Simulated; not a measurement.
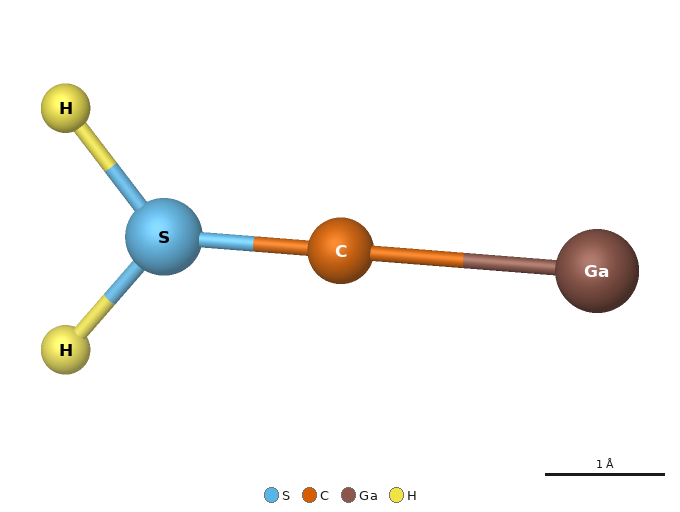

Rendered structure (ball-and-stick style). Every bond is drawn as one stick, whatever its order.

State: charge +1, singlet. Computed geometry: PBE0-D4/def2-TZVP optimisation. No frequency run is at hand to confirm it as a minimum.

Description:

Formula CH₂GaS⁺. All atoms lie on one plane. Coordination: 1 S trigonal planar; 1 C linear.

The PBE0-D4/def2-TZVP run behind this (5 atoms in its input) took 28 s (wall time) on 2 threads of Arm Neoverse V2. The host was shared, and the program was a development build.
